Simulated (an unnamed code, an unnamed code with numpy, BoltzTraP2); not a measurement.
## Sc2AsP (invented, CuAu-ordered zincblende type): |S| of holes against n = N_ionised, fitted and tested on a withheld row

System: Sc2AsP (invented, CuAu-ordered zincblende type), 1 P, 1 As and 2 Sc in the cell, space group P-4m2. Cell as run: a = 4.217, b = 4.217, c = 5.930 Å, angles 90.0, 90.0, 90.0°, 4 atoms. From the study “Sc2AsP (invented, CuAu-ordered zincblende type): polar coupling, polarons and model mobilities”.

Method: DFT PBEsol, scalar-relativistic, plane waves, PAW (unnamed code). Settings shared by all rows: cutoff 420 eV. The relaxation-time mobilities include in-scattering, computed again from the inputs after a first pass without it. The continuum model cannot tell whether a carrier traps itself on a few atoms, as holes do in many halides and oxides. Two models stand side by side: the polaron model dresses the carrier and counts polar modes alone, while the relaxation-time model keeps the bare mass and adds acoustic and impurity scattering, so their mobilities need not agree. Hellwarth's formula also reads low where kT is well under the phonon energy, by about 3kT/2ħω. These are closed-form models on parabolic, isotropic bands, good for trends.

Parabolic valleys; elastic rates added, polar scattering with in-scattering (Rode's ladder).

Results; the value marked ? is withheld:

```tsv
n = N_ionised (cm⁻³)	|S| of holes (μV/K)
1.000e15	1312
1.000e16	?
1.000e17	916
1.000e18	721
1.000e19	532
1.000e20	341
```

**Question.** Choose a law, fit it, and give the withheld |S| of holes (n = N_ionised = 1.000e16 cm⁻³).

**Law.** For a non-degenerate semiconductor the Seebeck coefficient moves by (k/e) ln 10 = 198 μV/K for each decade of carriers, a straight line in log10 n. Only rows with |S| over 200 μV/K (a picked bound, near the onset of degeneracy) and past any maximum of |S| are used. In symbols, S = c0 + c1 log10 n, with |S| of holes in μV/K.

**Fit.** Least squares on 5 rows: the means are 17.8 for log10 n and 764.4 for the value; the sums about the means are Sxx = 14.8 and Sxy = -2873.6. So c1 = Sxy/Sxx = -194.16 and c0 = 764.4 − c1 × 17.8 = 4220.49.

```tsv
n = N_ionised (cm⁻³)	log10 n	computed	fit	computed − fit
1.000e15	15	1312	1308.1	3.9
1.000e17	17	916	919.8	-3.8
1.000e18	18	721	725.6	-4.6
1.000e19	19	532	531.4	0.6
1.000e20	20	341	337.3	3.7
```

The slope is -194 μV/K a decade, 98 % of the non-degenerate 198.

**Prediction.** At n = N_ionised = 1.000e16 cm⁻³, log10 n = 16, so the law predicts 1113.9 μV/K. The computed value is 1114 μV/K, within one unit of its last digit of the prediction. The row lies between fitted rows, so this is an interpolation. The miss is of the size of the rounding of the printed values.

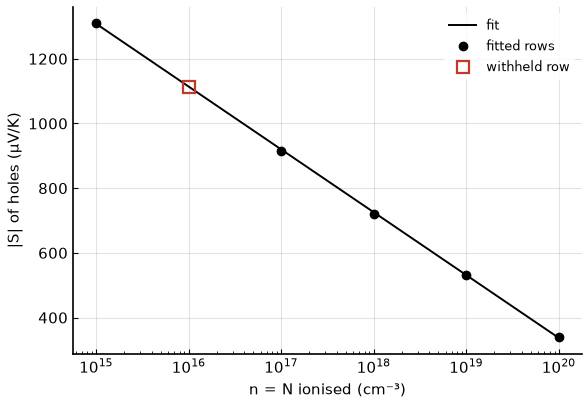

The rows, the fitted law and the withheld row.

Measured cost of this study's runs, whether or not they are used above (PBEsol, Sc2AsP, 4 atoms), all on 2 threads of Intel Xeon 6975P-C (Granite Rapids), shared host:

| program | run | k-mesh | cutoff | dense mesh | runs | wall time |
| --- | --- | --- | --- | --- | --- | --- |
| unnamed code | SCF | 4×4×4 | 420 eV | – | 1 | 1.6 s |
| unnamed code | cell relaxation | 4×4×4 | 420 eV | – | 1 | 11 s |
| unnamed code | cell relaxation | 6×6×6 | 420 eV | – | 2 | 6.2 to 14 s each |
| unnamed code | SCF, dense-mesh levels and bands, from a saved state | 6×6×6 | 420 eV | 14×14×10 | 1 | 13 s |
| unnamed code | SCF and states at listed k-points, from a saved state | 6×6×6 | 420 eV | – | 1 | 12 s |
| BoltzTraP2 | BoltzTraP2 interpolation and integration | – | – | 14×14×10 | 1 | 3.3 s |
| unnamed code | relaxation of atoms and states at listed k-points | 6×6×4 | 420 eV | – | 6 | 4.6 to 13 s each |
| unnamed code | relaxation of atoms | 6×6×4 | 420 eV | – | 2 | 4.2 to 6.3 s each |
| unnamed code | DFPT phonons | 6×6×6 | 420 eV | – | 1 | 96 s |

[Launcher and loader lines and one remark on files are left out of these logs.]

[Logs are printed without paths, hosts, clocks, repeated set-up lines and the standing remarks that a program may print on its own settings, such as how far it seeks lower states.]

[Hosts, paths, dates, database ids (printed as entryN), source tags and the programs' standing remarks are cut or masked in the printed files.]
